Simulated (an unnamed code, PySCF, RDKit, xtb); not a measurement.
# Isomers of C2H9AlO2Si, a sample narrowed down, part 3 of 4

Which of a sample of isomers of C2H9AlO2Si is the most stable in the gas at 298.15 K, and what are its properties? The sample is small against all isomers, and the most stable one of this formula need not be in it.

xtb, the unnamed code and PySCF; isolated molecules.

## 6. After refinement

```
label     spin  r2SCAN-D4/def2-SVP (kcal/mol)  PBE0-D3(BJ)/def2-SVP, relaxed (kcal/mol)     time
c126b  singlet                            0.0                                       0.0     92 s
c204a  singlet                            8.1                                       7.5  1.8 min
c410a  singlet                           17.5                                      15.3     56 s
```

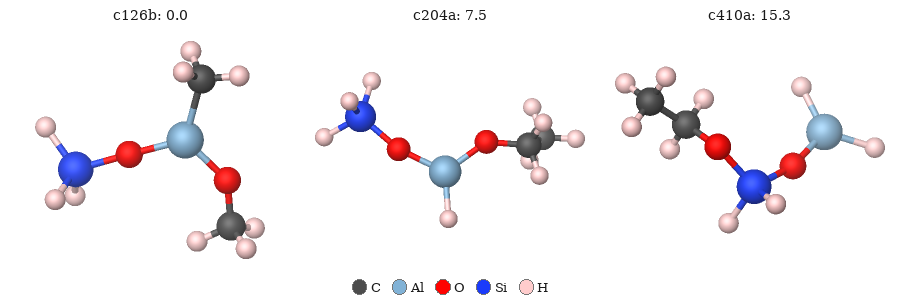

The relaxed structures, with energies at PBE0-D3(BJ)/def2-SVP in kcal/mol.

## 7. Vibrations and thermal terms

The lowest few in one piece go on as finalists. In this search the thermal terms come from GFN2-xTB at its own nearest minimum. The first, c126b:

start.xyz

```xyz
15
c126b
C     -3.222578    -0.621633     1.040833
C      0.037396    -2.126267    -1.696705
Al    -1.030307    -0.771332    -0.823297
O     -2.265110    -1.230637     0.242131
O     -0.771900     0.889162    -1.089463
Si    -0.553218     2.497690    -1.332069
H     -4.239046    -0.934347     0.741098
H     -3.091227    -0.911409     2.098919
H     -3.187095     0.483344     0.991702
H      1.102333    -2.020998    -1.432414
H     -0.286827    -3.139382    -1.415587
H     -0.027885    -2.035646    -2.793224
H      0.176856     3.106589    -0.177322
H      0.244216     2.739951    -2.574204
H     -1.870183     3.192371    -1.477996
```

Command:

```
$ xtb start.xyz --gfn 2 --ohess tight
```

Standard output, cut to the lines that bear on the results:

```text
[...]
         ::                     SUMMARY                     ::
         :::::::::::::::::::::::::::::::::::::::::::::::::::::
         :: total energy             -19.966630727031 Eh    ::
         :: gradient norm              0.000142528259 Eh/a0 ::
         :: HOMO-LUMO gap              4.491739294655 eV    ::
         ::.................................................::
         :: SCC energy               -20.155822535123 Eh    ::
         :: -> isotropic ES            0.088067158742 Eh    ::
         :: -> anisotropic ES          0.007401174491 Eh    ::
         :: -> anisotropic XC         -0.000146608396 Eh    ::
         :: -> dispersion             -0.007716833808 Eh    ::
         :: repulsion energy           0.189191808092 Eh    ::
         :: add. restraining           0.000000000000 Eh    ::
         :: total charge               0.000000000000 e     ::
         :::::::::::::::::::::::::::::::::::::::::::::::::::::
[...]
          | TOTAL ENERGY              -19.966630727033 Eh   |
          | TOTAL ENTHALPY            -19.851709941890 Eh   |
          | TOTAL FREE ENERGY         -19.900291563703 Eh   |
          | GRADIENT NORM               0.000142499964 Eh/α |
[...]
```

## 8. Zero-point energy and free-energy terms

As xtb prints them, at 298.15 K, with its own treatment of low modes:

```
label                    SMILES     spin  lowest mode (cm⁻¹)  zero-point (kcal/mol)  G − E (kcal/mol)
c126b  C[O][Al]([CH3])[O][SiH3]  singlet                 41i                   64.8              41.6
c204a       CC[O][AlH][O][SiH3]  singlet                 27i                   65.2              43.2
c410a        CCO[SiH2][O][AlH2]  singlet                  35                   64.8              42.7
```

c126b, c204a keep an imaginary mode, a small one that points to a nearly free motion; the harmonic terms are rough for it.

## 9. The final energy

Each finalist gets a single point at CCSD(T)/def2-SVP + MP2/def2-TZVPP - MP2/def2-SVP.

c126b, CCSD(T)/def2-SVP:

input.yaml

```yaml
crystal:
  periodic: [false, false, false]
  atoms:
    - {symbol: C, position_ang: [-3.222578, -0.621633, 1.040833]}
    - {symbol: C, position_ang: [0.037396, -2.126267, -1.696705]}
    - {symbol: Al, position_ang: [-1.030307, -0.771332, -0.823297]}
    - {symbol: O, position_ang: [-2.265110, -1.230637, 0.242131]}
    - {symbol: O, position_ang: [-0.771900, 0.889162, -1.089463]}
    - {symbol: Si, position_ang: [-0.553218, 2.497690, -1.332069]}
    - {symbol: H, position_ang: [-4.239046, -0.934347, 0.741098]}
    - {symbol: H, position_ang: [-3.091227, -0.911409, 2.098919]}
    - {symbol: H, position_ang: [-3.187095, 0.483344, 0.991702]}
    - {symbol: H, position_ang: [1.102333, -2.020998, -1.432414]}
    - {symbol: H, position_ang: [-0.286827, -3.139382, -1.415587]}
    - {symbol: H, position_ang: [-0.027885, -2.035646, -2.793224]}
    - {symbol: H, position_ang: [0.176856, 3.106589, -0.177322]}
    - {symbol: H, position_ang: [0.244216, 2.739951, -2.574204]}
    - {symbol: H, position_ang: [-1.870183, 3.192371, -1.477996]}
basis:
  gaussian:
    orbitals: def2-SVP
total_charge: 0
correlation:
  method: ccsd_t
  frozen_orbitals: {Si: 5, Al: 5, O: 1, C: 1, H: 0}
```

Command:

```
$ dft run input.yaml --threads 4 --pin off --max-ram 7830MiB --events-out events.jsonl --progress --plain --runs-dir runs
```

Standard output, cut to the lines that bear on the results:

```text
Warning: RAYON_NUM_THREADS=4 ignored (pool sized by the plan → 4); use --threads N
Functional definition: HF
  name "HF"
[...]
1338 factors; integrals over basis functions are off by at most 1.3e-3 eV
[...]
mean field -20717.87328758 eV, -761.3678002395 hartree, gradient 8.8e-7 eV, S^2 0.000000; 0 other end points of the search recorded, 0 dependent functions left out
14 core orbitals not correlated: weight in the atoms' cores, before any rotation towards them, 1.000 or more for the frozen orbitals, at most 0.000 for the correlated occupied ones
reference -20717.87328758 eV, -761.3678002395 hartree; 18, 18 occupied and 105, 105 virtual orbitals, 1338 factors
second order -22.11816586 eV of doubles, -0.00000000 eV of singles
cycle   1  -23.08669310 eV  change   -9.7e-1 eV  update   1.1e-1
[...]
cycle   9  -23.86253138 eV  change   -1.7e-5 eV  update   2.2e-5
perturbative correction -0.56390283 eV, -0.0207230468 hartree
Total energy: -20742.29972178 eV, -762.2654551399 hartree
```

It took 16 s on 4 threads of Arm Neoverse V1, shared host; peak memory 0.95 GiB.

## 10. c126b at MP2/def2-TZVPP

input.yaml, as its differences from that of step 9:

```diff
@@ -20,6 +20,6 @@
   gaussian:
-    orbitals: def2-SVP
+    orbitals: def2-TZVPP
 total_charge: 0
 correlation:
-  method: ccsd_t
+  method: mp2
   frozen_orbitals: {Si: 5, Al: 5, O: 1, C: 1, H: 0}
```

Command:

```
$ dft run input.yaml --threads 4 --pin off --max-ram 7830MiB --events-out events.jsonl --progress --plain --runs-dir runs
```

Standard output, cut to the lines that bear on the results:

```text
Warning: RAYON_NUM_THREADS=4 ignored (pool sized by the plan → 4); use --threads N
[... 2 set-up lines as earlier in the session ...]
[...]
1953 factors; integrals over basis functions are off by at most 1.2e-3 eV
[...]
mean field -20730.65126047 eV, -761.8373820821 hartree, gradient 1.1e-6 eV, S^2 0.000000; 0 other end points of the search recorded, 0 dependent functions left out
14 core orbitals not correlated: weight in the atoms' cores, before any rotation towards them, 1.000 or more for the frozen orbitals, at most 0.000 for the correlated occupied ones
reference -20730.65126047 eV, -761.8373820821 hartree; 18, 18 occupied and 302, 302 virtual orbitals, 1953 factors
second order -27.89602655 eV of doubles, -0.00000000 eV of singles
Total energy: -20758.54728702 eV, -762.8625421491 hartree
```

Run time: 6.3 s. Hardware: 4 threads of Arm Neoverse V1, shared host; peak memory 0.99 GiB.

## 11. c204a at CCSD(T)/def2-SVP

input.yaml

```yaml
crystal:
  periodic: [false, false, false]
  atoms:
    - symbol: C
      position_ang: [-3.457865, -2.762895, 0.708359]
    - symbol: C
      position_ang: [-3.190205, -1.967681, -0.553120]
    - symbol: Al
      position_ang: [-0.447333, -1.149664, -1.008296]
    - symbol: O
      position_ang: [-2.035339, -1.196744, -0.429562]
    - symbol: O
      position_ang: [0.582019, 0.043981, -0.393349]
    - symbol: Si
      position_ang: [1.238684, 1.308745, 0.431966]
    - symbol: H
      position_ang: [-2.638516, -3.472675, 0.903908]
    - symbol: H
      position_ang: [-3.538931, -2.090417, 1.575628]
    - symbol: H
      position_ang: [-4.394478, -3.335181, 0.622120]
    - symbol: H
      position_ang: [-4.045406, -1.296211, -0.753625]
    - symbol: H
      position_ang: [-3.125022, -2.656576, -1.419016]
    - symbol: H
      position_ang: [0.085084, -2.163618, -2.086514]
    - symbol: H
      position_ang: [2.688085, 1.050555, 0.687991]
    - symbol: H
      position_ang: [1.111068, 2.567007, -0.365288]
    - symbol: H
      position_ang: [0.552396, 1.505128, 1.746056]
basis:
  gaussian:
    orbitals: def2-SVP
correlation:
  method: ccsd_t
  frozen_orbitals: {Si: 5, Al: 5, O: 1, C: 1, H: 0}
```

Command:

```
$ dft run input.yaml --threads 4 --pin off --max-ram 7830MiB --events-out events.jsonl --progress --plain --runs-dir runs
```

Standard output, cut to the lines that bear on the results:

```text
Warning: RAYON_NUM_THREADS=4 ignored (pool sized by the plan → 4); use --threads N
[... 2 set-up lines as earlier in the session ...]
[...]
1337 factors; integrals over basis functions are off by at most 1.1e-3 eV
[...]
mean field -20717.61925770 eV, -761.3584648138 hartree, gradient 2.2e-6 eV, S^2 0.000000; 0 other end points of the search recorded, 0 dependent functions left out
14 core orbitals not correlated: weight in the atoms' cores, before any rotation towards them, 1.000 or more for the frozen orbitals, at most 0.000 for the correlated occupied ones
reference -20717.61925770 eV, -761.3584648138 hartree; 18, 18 occupied and 105, 105 virtual orbitals, 1337 factors
second order -22.10916611 eV of doubles, -0.00000000 eV of singles
cycle   1  -23.06701548 eV  change   -9.6e-1 eV  update   1.2e-1
[...]
cycle   9  -23.86969285 eV  change   -2.0e-5 eV  update   2.2e-5
perturbative correction -0.56980205 eV, -0.0209398390 hartree
Total energy: -20742.05875260 eV, -762.2565996856 hartree
```

Run time: 16 s. Hardware: 4 threads of Arm Neoverse V1, shared host; peak memory 0.95 GiB.

## 12. Free energies and the winner

Energies in kcal/mol from c126b; G adds the thermal terms to the CCSD(T)/def2-SVP + MP2/def2-TZVPP - MP2/def2-SVP energy. The columns left of the relaxed level are at the tight-binding geometries.

```
label                    SMILES     spin  GFN2-xTB  HF/STO-3G  r2SCAN-D4/def2-SVP  PBE0-D3(BJ)/def2-SVP  HF/def2-SVP  MP2/def2-SVP  CCSD(T)/def2-SVP + MP2/def2-TZVPP - MP2/def2-SVP     G  share at equilibrium     T1
c126b  C[O][Al]([CH3])[O][SiH3]  singlet       0.0        0.0                 0.0                   0.0          0.0           0.0                                               0.0   0.0               100.0 %  0.012
c204a       CC[O][AlH][O][SiH3]  singlet     -19.2       11.1                 8.1                   7.5          5.9           6.1                                               8.2   9.7               < 0.1 %  0.012
c410a        CCO[SiH2][O][AlH2]  singlet     -12.4       16.2                17.5                  15.3         14.2          14.7                                              14.3  15.3               < 0.1 %  0.012
```

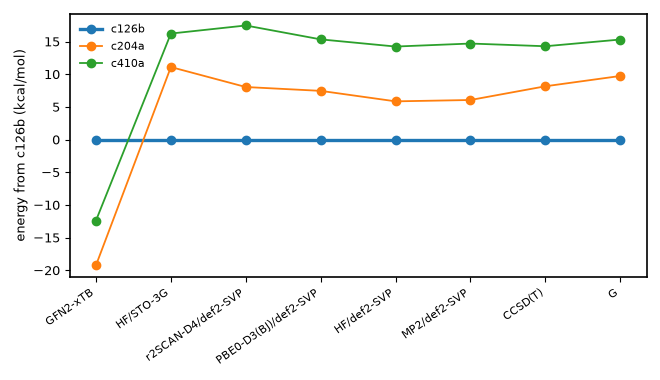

The finalists at each level, measured from c126b.

Lowest found: c126b, `C[O][Al]([CH3])[O][SiH3]`, a singlet. Bond lengths: C2–Al3 1.934 Å, C1–O4 1.388 Å, Al3–O4 1.694 Å, Al3–O5 1.701 Å, O5–Si6 1.641 Å, C1–H7 1.105 Å, C1–H8 1.105 Å, C1–H9 1.107 Å, C2–H10 1.102 Å, C2–H11 1.100 Å, C2–H12 1.102 Å, Si6–H13 1.496 Å, Si6–H14 1.496 Å, Si6–H15 1.496 Å. Some angles: C2–Al3–O4 119.8°, C2–Al3–O5 122.0°, O4–Al3–O5 118.3°, C1–O4–Al3 138.2°, Al3–O5–Si6 178.8°, Al3–C2–H10 111.0°, Al3–C2–H11 111.5°, Al3–C2–H12 111.0°, O4–C1–H7 110.8°, O4–C1–H8 110.7°.

```xyz
15

C    -3.2226   -0.6216    1.0408
C     0.0374   -2.1263   -1.6967
Al   -1.0303   -0.7713   -0.8233
O    -2.2651   -1.2306    0.2421
O    -0.7719    0.8892   -1.0895
Si   -0.5532    2.4977   -1.3321
H    -4.2390   -0.9343    0.7411
H    -3.0912   -0.9114    2.0989
H    -3.1871    0.4833    0.9917
H     1.1023   -2.0210   -1.4324
H    -0.2868   -3.1394   -1.4156
H    -0.0279   -2.0356   -2.7932
H     0.1769    3.1066   -0.1773
H     0.2442    2.7400   -2.5742
H    -1.8702    3.1924   -1.4780
```

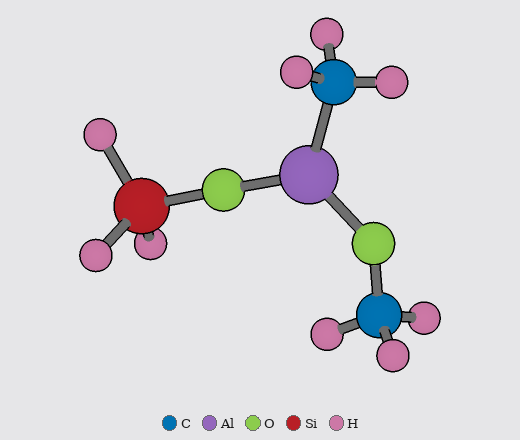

The lowest structure found, seen from a chosen angle (carbon blue, aluminium purple, oxygen green, silicon red, hydrogen pink).

## 13. Density, orbitals and dipole (PBE0/def2-SVPD)

input.yaml

```yaml
crystal:
  periodic: [false, false, false]
  atoms:
    - {symbol: C, position_ang: [-3.222578, -0.621633, 1.040833]}
    - {symbol: C, position_ang: [0.037396, -2.126267, -1.696705]}
    - {symbol: Al, position_ang: [-1.030307, -0.771332, -0.823297]}
    - {symbol: O, position_ang: [-2.265110, -1.230637, 0.242131]}
    - {symbol: O, position_ang: [-0.771900, 0.889162, -1.089463]}
    - {symbol: Si, position_ang: [-0.553218, 2.497690, -1.332069]}
    - {symbol: H, position_ang: [-4.239046, -0.934347, 0.741098]}
    - {symbol: H, position_ang: [-3.091227, -0.911409, 2.098919]}
    - {symbol: H, position_ang: [-3.187095, 0.483344, 0.991702]}
    - {symbol: H, position_ang: [1.102333, -2.020998, -1.432414]}
    - {symbol: H, position_ang: [-0.286827, -3.139382, -1.415587]}
    - {symbol: H, position_ang: [-0.027885, -2.035646, -2.793224]}
    - {symbol: H, position_ang: [0.176856, 3.106589, -0.177322]}
    - {symbol: H, position_ang: [0.244216, 2.739951, -2.574204]}
    - {symbol: H, position_ang: [-1.870183, 3.192371, -1.477996]}
basis:
  gaussian:
    orbitals: def2-SVPD
hamiltonian:
  xc: {name: PBE0}
output:
  forces: true
  orbitals: {seedname: orbitals}
```

Command:

```
$ dft run input.yaml --threads 4 --pin off --max-ram 7830MiB --events-out events.jsonl --progress --plain --runs-dir runs
```

Standard output, cut to the lines that bear on the results:

```text
Warning: RAYON_NUM_THREADS=4 ignored (pool sized by the plan → 4); use --threads N
[... 2 set-up lines as earlier in the session ...]
[...]
1774 factors; their error is unknown
[...]
mean field -20770.89101061 eV, -763.3161656241 hartree, gradient 8.1e-5 eV, S^2 0.000000; 0 other end points of the search recorded, 0 dependent functions left out
[...]
reference -20770.89106048 eV, -763.3161674569 hartree; 32, 32 occupied and 174, 174 virtual orbitals, 1774 factors
[...]
Atom 10 at    -0.286827    -3.139382    -1.415587 Å, force     0.018757     0.028795    -0.015608 eV/Å
Atom 11 at    -0.027885    -2.035646    -2.793224 Å, force     0.016273    -0.016000     0.028252 eV/Å
Atom 12 at     0.176856     3.106589    -0.177322 Å, force    -0.011417    -0.038818    -0.001204 eV/Å
Atom 13 at     0.244216     2.739951    -2.574204 Å, force    -0.006297    -0.030378     0.010329 eV/Å
Atom 14 at    -1.870183     3.192371    -1.477996 Å, force     0.003164    -0.035712     0.008456 eV/Å
Dipole moment:     0.006416    -0.058097    -0.003265 e Å
```

Run time: 5.1 s. Hardware: 4 threads of Arm Neoverse V1, shared host; peak memory 0.66 GiB.

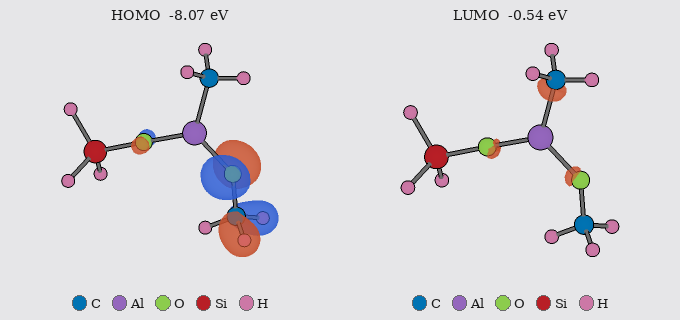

Frontier orbitals of this run, surfaces at ±0.2 Å^-3/2.

(Part 3 of 4 ends here.)
